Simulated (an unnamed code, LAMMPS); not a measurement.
# Relaxing amorphous 68SiO2-32P2O5 (mol %) (120 atoms), part 2 of 4

Wanted: the relaxed structure of amorphous 68SiO2-32P2O5 (mol %) (120 atoms) and its electronic structure.

unnamed code; Kohn-Sham DFT, PBE, PAW (set soft_2), plane waves.

The cell: 19 Si, 18 P and 83 O. The quench rate of 50 K/ps far exceeds what a furnace or splat quench reaches. The starting topology of bonds comes from the classical model. Sampling is at Γ alone, for a cell whose shortest periodic width is 12 Å.

So far. Step 3 (Single point at the start): Neighbours are counted within 2.08 Å (O-Si), 2.08 Å (O-P).

## 4. Cell and atoms relaxed

Cell and atoms are freed together, to release stress as well as forces.

Contents of input.yaml:

```yaml
crystal:
  lattice:
    - [12.0404, 0.0, 0.0]
    - [0.0, 12.0404, 0.0]
    - [0.0, 0.0, 12.0404]
  atoms:
    [... the 120 atom lines of step 3 ...]
kpoints:
  mp_grid: { grid: [1, 1, 1] }
hamiltonian:
  xc: pbe
scf:
  occupations: { method: fermi_dirac, width: 0.025 }
output:
  forces: true
relax:
  f_tol: 0.04
  max_steps: 250
  cell: {}
```

Run with:

```sh
dft run input.yaml --threads 4 --pin off --max-ram 8192MiB --backend cpu --events-out ev --progress --plain --runs-dir out
```

Numbers of over 12 decimals in the logs are rounded to 6 here.

The log of the run:

```text
[...]
Crystal: 120 atoms, lattice volume = 1745.512 Å³
Basis set: ecut = 420 eV, 34049 PW (Γ), exchange–correlation on 162×162×162 points (8 copies of the dense FFT grid, shifted against one another)
Bands: 452, of which v1, the nominal top of the filled ones, is band 332 counted from 1 (331 counted from 0)
Symmetry: 1 space group operations
[...]
k-points: 1
[...]
SCF iter   1: F=—  HF=-72837.221789 eV  |F-HF|=—  |Δ(HF+E_count)|=         —  Δρ=8.66e-3  dr2=2.15e0  ethr=1.77e-3  ⟨swp⟩=7.0  Hψ=2392  notcnv=0  defer=98
[...]
SCF iter  11: F=-72836.436150 eV  HF=-72836.436150 eV  |F-HF|=1.36e-8  |Δ(HF+E_count)|=   3.97e-8  Δρ=1.16e-6  dr2=2.43e-8  ethr=1.51e-11  ⟨swp⟩=5.0  Hψ=1501  notcnv=0
SCF 1 converged in 11 iterations: F = -72836.436150 eV  dr2 = 2.43e-8
[...]
relax step   1: F+E_penalty+E_count = -72836.43614996 eV  Δ(F+E_penalty+E_count) = +0.000e0 eV  max|allowed force component| = 3.948e0 eV/Å  Δτ_max = 0.0000 Å  P = +1.260 GPa  Ω = 1745.512 Å³  (11 SCF iters, dr2 threshold 1.00e-7 eV, accepted)
[... from here on, the SCF cycles and remarks between the steps are left out ...]
relax step   2: F+E_penalty+E_count = -72839.81065028 eV  Δ(F+E_penalty+E_count) = -3.375e0 eV  max|allowed force component| = 3.312e0 eV/Å  Δτ_max = 0.1543 Å  P = +0.916 GPa  Ω = 1723.993 Å³  energy of the carried Pulay correction = +7.713e-2 eV  (8 SCF iters, dr2 threshold 1.20e-5 eV, accepted)
relax step   3: F+E_penalty+E_count = -72844.10000543 eV  Δ(F+E_penalty+E_count) = -4.289e0 eV  max|allowed force component| = 1.029e0 eV/Å  Δτ_max = 0.1945 Å  P = +0.040 GPa  Ω = 1702.799 Å³  energy of the carried Pulay correction = +1.540e-1 eV  (8 SCF iters, dr2 threshold 1.20e-5 eV, accepted)
relax step   4: F+E_penalty+E_count = -72845.05347881 eV  Δ(F+E_penalty+E_count) = -9.535e-1 eV  max|allowed force component| = 9.687e-1 eV/Å  Δτ_max = 0.2000 Å  P = +0.146 GPa  Ω = 1693.830 Å³  energy of the carried Pulay correction = +1.869e-1 eV  (8 SCF iters, dr2 threshold 1.20e-5 eV, accepted)
relax step   5: F+E_penalty+E_count = -72845.59715215 eV  Δ(F+E_penalty+E_count) = -5.437e-1 eV  max|allowed force component| = 5.497e-1 eV/Å  Δτ_max = 0.1947 Å  P = -0.481 GPa  Ω = 1687.226 Å³  energy of the carried Pulay correction = +2.112e-1 eV  (8 SCF iters, dr2 threshold 1.20e-5 eV, accepted)
relax step   6: F+E_penalty+E_count = -72845.93180992 eV  Δ(F+E_penalty+E_count) = -3.347e-1 eV  max|allowed force component| = 3.759e-1 eV/Å  Δτ_max = 0.2000 Å  P = -0.176 GPa  Ω = 1683.965 Å³  energy of the carried Pulay correction = +2.232e-1 eV  (7 SCF iters, dr2 threshold 1.20e-5 eV, accepted)
relax step   7: F+E_penalty+E_count = -72846.23936854 eV  Δ(F+E_penalty+E_count) = -3.076e-1 eV  max|allowed force component| = 3.458e-1 eV/Å  Δτ_max = 0.2000 Å  P = -0.056 GPa  Ω = 1680.704 Å³  energy of the carried Pulay correction = +2.352e-1 eV  (7 SCF iters, dr2 threshold 8.83e-6 eV, accepted)
relax step   8: F+E_penalty+E_count = -72846.45210435 eV  Δ(F+E_penalty+E_count) = -2.127e-1 eV  max|allowed force component| = 4.519e-1 eV/Å  Δτ_max = 0.1986 Å  P = -0.146 GPa  Ω = 1678.291 Å³  energy of the carried Pulay correction = +2.442e-1 eV  (7 SCF iters, dr2 threshold 7.48e-6 eV, accepted)
relax step   9: F+E_penalty+E_count = -72846.71683349 eV  Δ(F+E_penalty+E_count) = -2.647e-1 eV  max|allowed force component| = 3.571e-1 eV/Å  Δτ_max = 0.2000 Å  P = -0.002 GPa  Ω = 1672.471 Å³  energy of the carried Pulay correction = +2.658e-1 eV  (8 SCF iters, dr2 threshold 1.20e-5 eV, accepted)
relax step  10: F+E_penalty+E_count = -72846.84126376 eV  Δ(F+E_penalty+E_count) = -1.244e-1 eV  max|allowed force component| = 4.457e-1 eV/Å  Δτ_max = 0.1548 Å  P = -0.314 GPa  Ω = 1671.035 Å³  energy of the carried Pulay correction = +2.711e-1 eV  (8 SCF iters, dr2 threshold 7.97e-6 eV, accepted)
relax step  11: F+E_penalty+E_count = -72847.12052315 eV  Δ(F+E_penalty+E_count) = -2.793e-1 eV  max|allowed force component| = 6.890e-1 eV/Å  Δτ_max = 0.2000 Å  P = +0.116 GPa  Ω = 1664.319 Å³  energy of the carried Pulay correction = +2.961e-1 eV  (8 SCF iters, dr2 threshold 1.20e-5 eV, accepted)
relax step  12: F+E_penalty+E_count = -72847.28274198 eV  Δ(F+E_penalty+E_count) = -1.622e-1 eV  max|allowed force component| = 8.805e-1 eV/Å  Δτ_max = 0.1903 Å  P = -0.269 GPa  Ω = 1664.728 Å³  energy of the carried Pulay correction = +2.946e-1 eV  (8 SCF iters, dr2 threshold 1.20e-5 eV, accepted)
relax step  13: F+E_penalty+E_count = -72847.61669906 eV  Δ(F+E_penalty+E_count) = -3.340e-1 eV  max|allowed force component| = 5.134e-1 eV/Å  Δτ_max = 0.2000 Å  P = +0.016 GPa  Ω = 1666.282 Å³  energy of the carried Pulay correction = +2.888e-1 eV  (8 SCF iters, dr2 threshold 1.20e-5 eV, accepted)
relax step  14: F+E_penalty+E_count = -72847.49827816 eV  Δ(F+E_penalty+E_count) = +1.184e-1 eV  max|allowed force component| = 9.721e-1 eV/Å  Δτ_max = 0.0992 Å  P = +0.102 GPa  Ω = 1669.823 Å³  energy of the carried Pulay correction = +2.756e-1 eV  (7 SCF iters, dr2 threshold 1.20e-5 eV, rejected (line search))
[...]
relax step  52: F+E_penalty+E_count = -72848.64577523 eV  Δ(F+E_penalty+E_count) = -6.202e-4 eV  max|allowed force component| = 5.727e-2 eV/Å  Δτ_max = 0.0488 Å  P = -0.011 GPa  Ω = 1663.782 Å³  energy of the carried Pulay correction = +2.981e-1 eV  (10 SCF iters, accepted)
relax step  53: F+E_penalty+E_count = -72848.64590593 eV  Δ(F+E_penalty+E_count) = -1.307e-4 eV  max|allowed force component| = 9.118e-2 eV/Å  Δτ_max = 0.0550 Å  P = -0.023 GPa  Ω = 1663.820 Å³  energy of the carried Pulay correction = +2.980e-1 eV  (7 SCF iters, dr2 threshold 2.05e-7 eV, accepted)
relax step  54: F+E_penalty+E_count = -72848.64633753 eV  Δ(F+E_penalty+E_count) = -4.316e-4 eV  max|allowed force component| = 3.950e-2 eV/Å  Δτ_max = 0.0201 Å  P = -0.012 GPa  Ω = 1663.844 Å³  energy of the carried Pulay correction = +2.979e-1 eV  (6 SCF iters, dr2 threshold 5.20e-7 eV, accepted)
relax step  55: F+E_penalty+E_count = -72848.53798418 eV  Δ(F+E_penalty+E_count) = +1.084e-1 eV  max|allowed force component| = 4.079e-2 eV/Å  Δτ_max = 0.0000 Å  P = -0.172 GPa  Ω = 1663.844 Å³  stress off target by 4.11e-1 GPa  SCF on the basis re-selected at this cell (its energy is not comparable with the rows above)  (7 SCF iters)
relax step  56: F+E_penalty+E_count = -72848.56480310 eV  Δ(F+E_penalty+E_count) = -2.682e-2 eV  max|allowed force component| = 5.687e-1 eV/Å  Δτ_max = 0.0718 Å  P = +0.579 GPa  Ω = 1641.854 Å³  energy of the carried Pulay correction = +8.039e-2 eV  (9 SCF iters, dr2 threshold 4.22e-7 eV, rejected (line search))
relax step  57: F+E_penalty+E_count = -72848.57075535 eV  Δ(F+E_penalty+E_count) = -3.277e-2 eV  max|allowed force component| = 5.481e-2 eV/Å  Δτ_max = 0.0349 Å  P = +0.007 GPa  Ω = 1657.990 Å³  energy of the carried Pulay correction = +2.161e-2 eV  (12 SCF iters, accepted)
relax step  58: F+E_penalty+E_count = -72848.57354725 eV  Δ(F+E_penalty+E_count) = -2.792e-3 eV  max|allowed force component| = 1.167e-1 eV/Å  Δτ_max = 0.0582 Å  P = -0.005 GPa  Ω = 1657.444 Å³  energy of the carried Pulay correction = +2.359e-2 eV  (7 SCF iters, dr2 threshold 1.88e-7 eV, accepted)
relax step  59: F+E_penalty+E_count = -72848.57385065 eV  Δ(F+E_penalty+E_count) = -3.034e-4 eV  max|allowed force component| = 6.429e-2 eV/Å  Δτ_max = 0.0273 Å  P = +0.027 GPa  Ω = 1657.485 Å³  energy of the carried Pulay correction = +2.346e-2 eV  (6 SCF iters, dr2 threshold 8.52e-7 eV, accepted)
relax step  60: F+E_penalty+E_count = -72848.57048478 eV  Δ(F+E_penalty+E_count) = +3.366e-3 eV  max|allowed force component| = 1.192e-1 eV/Å  Δτ_max = 0.0367 Å  P = +0.014 GPa  Ω = 1657.833 Å³  energy of the carried Pulay correction = +2.216e-2 eV  (7 SCF iters, dr2 threshold 2.58e-7 eV, rejected (line search))
relax step  61: F+E_penalty+E_count = -72848.57356033 eV  Δ(F+E_penalty+E_count) = +2.903e-4 eV  max|allowed force component| = 1.396e-2 eV/Å  Δτ_max = 0.0135 Å  P = +0.002 GPa  Ω = 1657.757 Å³  energy of the carried Pulay correction = +2.247e-2 eV  (11 SCF iters, accepted)
relax step  62: F+E_penalty+E_count = -72848.54934699 eV  Δ(F+E_penalty+E_count) = +2.421e-2 eV  max|allowed force component| = 1.401e-2 eV/Å  Δτ_max = 0.0000 Å  P = -0.017 GPa  Ω = 1657.757 Å³  stress off target by 5.06e-2 GPa  SCF on the basis re-selected at this cell (its energy is not comparable with the rows above)  (6 SCF iters)
relax step  63: F+E_penalty+E_count = -72848.55165613 eV  Δ(F+E_penalty+E_count) = -2.309e-3 eV  max|allowed force component| = 1.392e-2 eV/Å  Δτ_max = 0.0206 Å  P = -0.009 GPa  Ω = 1657.276 Å³  energy of the carried Pulay correction = +1.833e-3 eV  (9 SCF iters, dr2 threshold 6.41e-9 eV, accepted)
relax step  64: F+E_penalty+E_count = -72848.55086506 eV  Δ(F+E_penalty+E_count) = +7.911e-4 eV  max|allowed force component| = 1.395e-2 eV/Å  Δτ_max = 0.0000 Å  P = -0.010 GPa  Ω = 1657.276 Å³  stress off target by 1.51e-2 GPa  SCF on the basis re-selected at this cell (its energy is not comparable with the rows above)  (5 SCF iters)
[...]
SCF converged after 5 iterations
Free energy (F): -72848.550865 eV
[...]
Internal energy: -72848.550865 eV  (E = F + TS)
E sigma→0 (E₀):  -72848.550865 eV
Fermi energy:    5.365187 eV
[...]
--- Forces (eV/Å), atoms counted from 1 ---
  atom   1  Si     0.00287906    -0.00461071    -0.00119391
  atom   2  Si     0.00491682    -0.00221932     0.00398226
  atom   3  Si    -0.00005047    -0.00411526     0.00445854
  atom   4  Si    -0.00176125    -0.00142917     0.00550309
  atom   5  Si     0.00071700     0.00211835    -0.00131197
  atom   6  Si     0.00393619    -0.00686715     0.00336375
  atom   7  Si     0.00272845    -0.00044758     0.00391669
  atom   8  Si     0.00824440     0.00067678     0.00264817
  atom   9  Si    -0.00397587    -0.00293528     0.00112471
  atom  10  Si     0.00195081     0.00231398     0.00711543
  atom  11  Si     0.00179501    -0.00060419    -0.00398273
  atom  12  Si    -0.00339442    -0.00200776     0.00109986
  atom  13  Si    -0.00059263     0.00756097    -0.00360088
  atom  14  Si     0.00061796    -0.00930190     0.01395485
[...]
atom 119  O     -0.00354924    -0.00005026    -0.00316865
  atom 120  O     -0.00250715    -0.00146697    -0.00164748
  max |Σ_I F_I| component: 4.83e-5 eV/Å
--- Stress (GPa, compression-positive) ---
       -0.008604      -0.002215      -0.000286
       -0.002214      -0.014050       0.001750
       -0.000282       0.001753      -0.007234
  P = ⅓ Tr σ = -0.0100 GPa (-0.100 kbar)
--- Relaxed structure (61 steps of the walk, 51 accepted, 3 SCFs on fresh bases) ---
  F+E_penalty+E_count = -72848.55086506 eV   max|allowed force component| = 1.395e-2 eV/Å   (the final SCF, on the basis selected at the relaxed cell)
  cell:  # Å, volume = 1657.2761 Å³
    - [11.981455, -0.104865, 0.322942]
    - [-0.104865, 12.135294, -0.259194]
    - [0.322942, -0.259194, 11.413149]
  atoms:
    - { symbol: Si, position: [0.634995, 0.255808, 0.099134] }
    - { symbol: Si, position: [0.617361, 0.659099, 0.563385] }
    - { symbol: Si, position: [0.929624, 0.340668, 0.317397] }
    - { symbol: Si, position: [0.096279, 0.830186, 0.418049] }
[...]
- { symbol: O, position: [0.216997, 0.893102, 0.412863] }
```

It took 15 min on 4 threads of Intel Xeon Platinum 8488C (Sapphire Rapids), shared host; peak memory 2.5 GiB.

The steps of the relaxation (22 of 64):

| step | energy less that of the first step (eV) | largest force component (eV/Å) | pressure (GPa) | volume (Å³) |
| --- | --- | --- | --- | --- |
| 1 | 0.0000 | 3.9481 | 1.26 | 1745.51 |
| 4 | -8.6173 | 0.9687 | 0.15 | 1693.83 |
| 7 | -9.8032 | 0.3458 | -0.06 | 1680.70 |
| 10 | -10.4051 | 0.4457 | -0.31 | 1671.03 |
| 13 | -11.1805 | 0.5134 | 0.02 | 1666.28 |
| 16 | -11.3262 | 0.1198 | 0.01 | 1661.82 |
| 19 | -11.4760 | 0.5847 | -0.16 | 1662.02 |
| 22 | -11.6539 | 0.4180 | 0.00 | 1664.14 |
| 25 | -11.8370 | 0.4727 | -0.18 | 1671.11 |
| 28 | -12.0122 | 0.4386 | -0.30 | 1668.20 |
| 31 | -12.1114 | 0.1356 | -0.04 | 1665.01 |
| 34 | -12.1692 | 0.1123 | 0.05 | 1661.97 |
| 37 | -12.1875 | 0.1669 | 0.06 | 1662.18 |
| 40 | -12.1933 | 0.0922 | -0.06 | 1663.45 |
| 43 | -12.2035 | 0.1442 | 0.04 | 1663.13 |
| 46 | -12.2021 | 0.0557 | -0.02 | 1664.65 |
| 49 | -12.2079 | 0.0342 | 0.01 | 1663.91 |
| 52 | -12.2096 | 0.0573 | -0.01 | 1663.78 |
| 55* | -12.1018 | 0.0408 | -0.17 | 1663.84 |
| 58 | -12.1374 | 0.1167 | 0.00 | 1657.44 |
| 61 | -12.1374 | 0.0140 | 0.00 | 1657.76 |
| 64* | -12.1147 | 0.0140 | -0.01 | 1657.28 |

Relaxation steps marked * repeat the geometry before them on a plane-wave basis chosen anew for their cell, so energy and pressure can jump there. Other such steps can lie between the rows shown. Relaxation steps 14, 21, 28, 33, 38, 44, 48, 50 and 2 more were tried and not accepted.

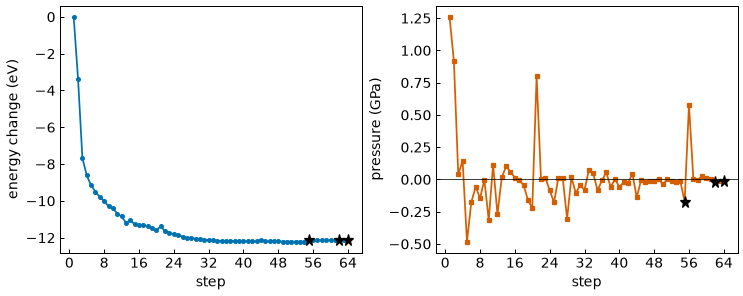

Energy and pressure along the relaxation. Stars mark steps on a basis chosen anew.

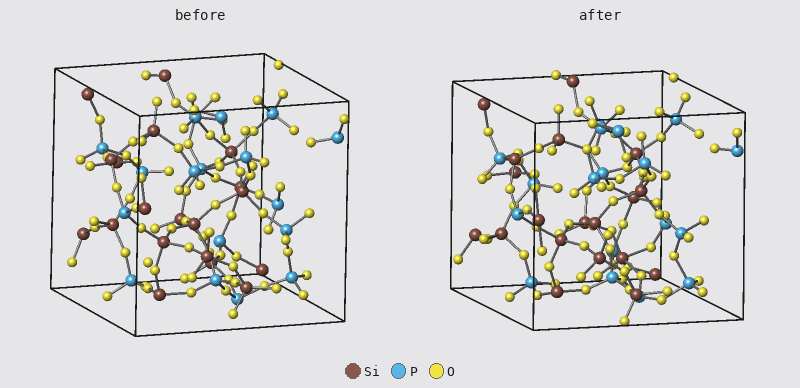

Before and after, at one scale. Bonds to atoms that aren't drawn are left out.

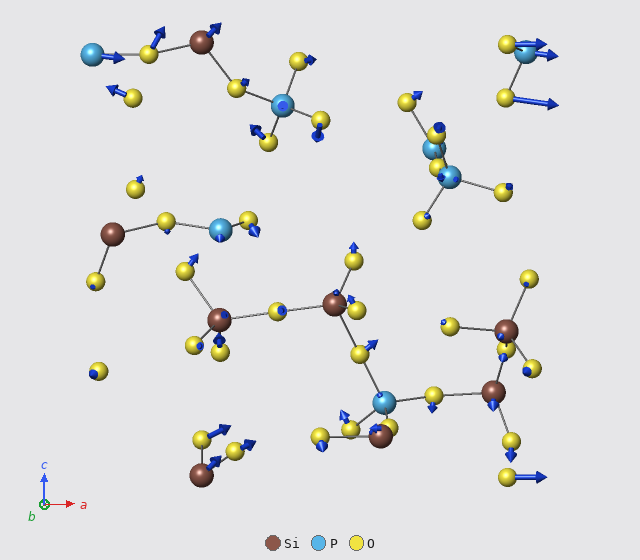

Displacements in the relaxation, scaled, measured against the changing cell; the longest in the cell stands for 1.85 Å. Drawn is a slice 4 Å thick, seen along the normal of the ac plane. Bonds to atoms that aren't drawn are left out.

| cell as run | before | after | change |
| --- | --- | --- | --- |
| a (Å) | 12.040 | 11.986 | -0.4 % |
| b (Å) | 12.040 | 12.139 | +0.8 % |
| c (Å) | 12.040 | 11.421 | -5.1 % |
| α (°) | 90.00 | 92.54 | +2.8 % |
| β (°) | 90.00 | 86.82 | -3.5 % |
| γ (°) | 90.00 | 91.03 | +1.1 % |
| volume (Å³/atom) | 14.55 | 13.81 | -5.1 % |

The atoms that moved most (Å, as changes of fractional coordinates times the final cell):

| atom | dx | dy | dz | length |
| --- | --- | --- | --- | --- |
| O46 | 1.777 | -0.443 | -0.230 | 1.846 |
| O83 | -1.225 | -0.437 | -0.916 | 1.591 |
| O38 | -0.122 | -0.726 | -1.127 | 1.346 |
| O39 | 1.256 | -0.353 | 0.031 | 1.305 |
| O79 | 1.109 | -0.225 | -0.419 | 1.206 |
| O57 | -0.066 | 0.888 | -0.774 | 1.180 |
| O94 | 0.518 | 0.479 | 0.832 | 1.091 |
| O107 | 0.937 | 0.378 | 0.408 | 1.089 |

The relaxation changed the energy by -101 meV/atom, and atoms moved by 0.62 Å r.m.s., 1.8 Å at most.

(Part 2 of 4 ends here.)

[Logs are printed without paths, hosts, clocks, repeated set-up lines and the standing remarks that a program may print on its own settings, such as how far it seeks lower states.]

[Hosts, paths, dates, database ids (printed as entryN), source tags and the programs' standing remarks are cut or masked in the printed files.]
